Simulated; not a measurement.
# Two runs on C2H5AlF2

System: C2H5AlF2.
Method of the first run: RKS PBE0-D4/def2-TZVPP.

The geometry comes from this level: PBE0-D4/def2-TZVP. Text and figures count atoms from 1; the logs count them from 0 in places.

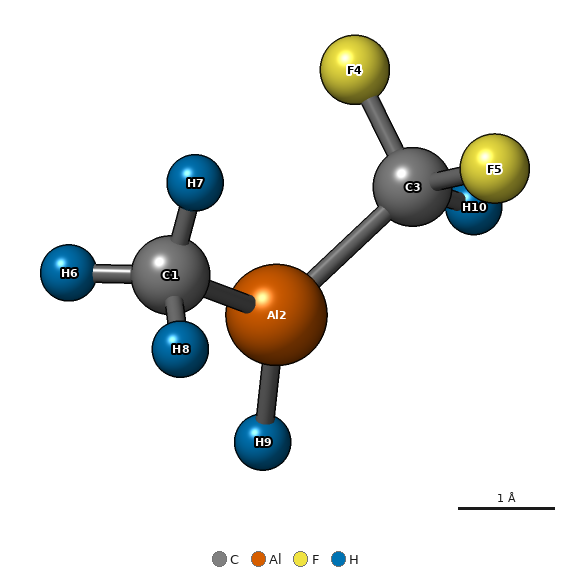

Fig. 1: The structure as given in the input (ball-and-stick view, seen at a tilt; atoms are numbered from 1 in the order of the input). Sticks mark near contacts.

## The input, the first run
```yaml
crystal:
  periodic: [false, false, false]
  atoms:
    - {symbol: C, position_ang: [-1.149329, -0.976621, 0.786254]}
    - {symbol: Al, position_ang: [0.634075, -0.279121, 0.466767]}
    - {symbol: C, position_ang: [0.867935, 1.087571, -1.000540]}
    - {symbol: F, position_ang: [0.421787, 0.548175, -2.191189]}
    - {symbol: F, position_ang: [0.055188, 2.171963, -0.731838]}
    - {symbol: H, position_ang: [-1.169391, -2.065276, 0.671198]}
    - {symbol: H, position_ang: [-1.888936, -0.549808, 0.105648]}
    - {symbol: H, position_ang: [-1.471141, -0.767811, 1.811830]}
    - {symbol: H, position_ang: [1.918748, -0.717784, 1.291252]}
    - {symbol: H, position_ang: [1.864064, 1.497515, -1.206284]}
basis:
  gaussian: {orbitals: def2-TZVPP}
hamiltonian: {xc: pbe0, dispersion: d4}
output: {orbitals: {seedname: orbitals}}
```

Command:
```bash
dft run in.yaml --threads 4 --pin off --events-out ev --progress --plain --max-ram 10444MiB
```

Hardware: 4 threads of Arm Neoverse V1, 23 GiB of memory available, shared host.

## Output (the first run)
```
Functional definition: PBE0
  parameter a = 0.25
  parameter kappa = 0.804
  parameter beta = 0.06672455060314922
  exchange = (1 - a)*pbe_x(kappa = kappa, mu = beta*pi^2/3) + a*exact_x
  correlation = pbe_c(beta = beta)
1267 factors; their error is unknown
mean field evaluation 1: about -14171.1590 eV, gradient 5.8e1 eV
mean field evaluation 2: about -14168.1329 eV, gradient 6.5e1 eV
mean field evaluation 4: about -14178.2164 eV, gradient 3.9e0 eV
mean field evaluation 8: about -14178.2415 eV, gradient 4.1e-2 eV
mean field evaluation 16: about -14178.2650 eV, gradient 2.8e-5 eV
mean field -14178.26502596 eV, -521.0416293307 hartree, gradient 2.8e-5 eV, S^2 0.000000; 0 other end points of the search recorded, 0 dependent functions left out
reference -14178.26505850 eV, -521.0416305266 hartree; 24, 24 occupied and 212, 212 virtual orbitals, 1267 factors
Total energy: -14178.39733935 eV, -521.0464917581 hartree
```

The input of the second run differs as follows (lines with − go, lines with + come):
```diff
-  gaussian: {orbitals: def2-TZVPP}
+  gaussian: {orbitals: def2-SVP}
```

How does the second run compare with the first run?

The total energy of the second run is 264.3 kcal/mol higher, which measures the change of settings and not a stability. The HOMO goes from −7.68 to −7.56 eV. The LUMO goes from −1.51 to −1.44 eV. The basis functions go from 236 to 99.

## Output (the second run)
```
Functional definition: PBE0
  parameter a = 0.25
  parameter kappa = 0.804
  parameter beta = 0.06672455060314922
  exchange = (1 - a)*pbe_x(kappa = kappa, mu = beta*pi^2/3) + a*exact_x
  correlation = pbe_c(beta = beta)
1128 factors; their error is unknown
mean field evaluation 1: about -14161.1557 eV, gradient 5.0e1 eV
mean field evaluation 2: about -14159.1746 eV, gradient 5.5e1 eV
mean field evaluation 4: about -14166.6881 eV, gradient 2.5e0 eV
mean field evaluation 8: about -14166.6997 eV, gradient 2.3e-2 eV
mean field evaluation 16: about -14166.8058 eV, gradient 1.0e-5 eV
mean field -14166.80577661 eV, -520.6205096846 hartree, gradient 1.0e-5 eV, S^2 0.000000; 0 other end points of the search recorded, 0 dependent functions left out
reference -14166.80580450 eV, -520.6205107095 hartree; 24, 24 occupied and 75, 75 virtual orbitals, 1128 factors
Total energy: -14166.93808535 eV, -520.6253719410 hartree
```

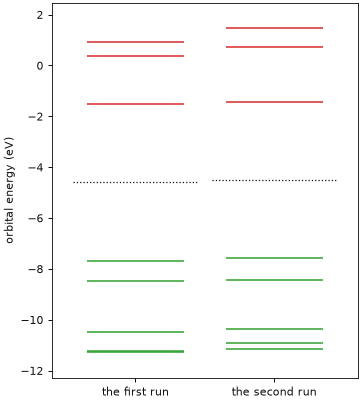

Fig. 2: The five highest filled and three lowest empty orbital energies of the two runs; the dotted lines part filled from empty levels. The HOMO–LUMO gap is 6.17 eV in the first run and 6.11 eV in the second run.

## The two runs side by side

```csv
quantity,the first run,the second run
outcome,converged,converged
total energy (hartree),−521.046492,−520.625372
HOMO (eV),−7.68,−7.56
LUMO (eV),−1.51,−1.44
basis functions,236,99
wall time (shared host),2.5 s,0.95 s
```
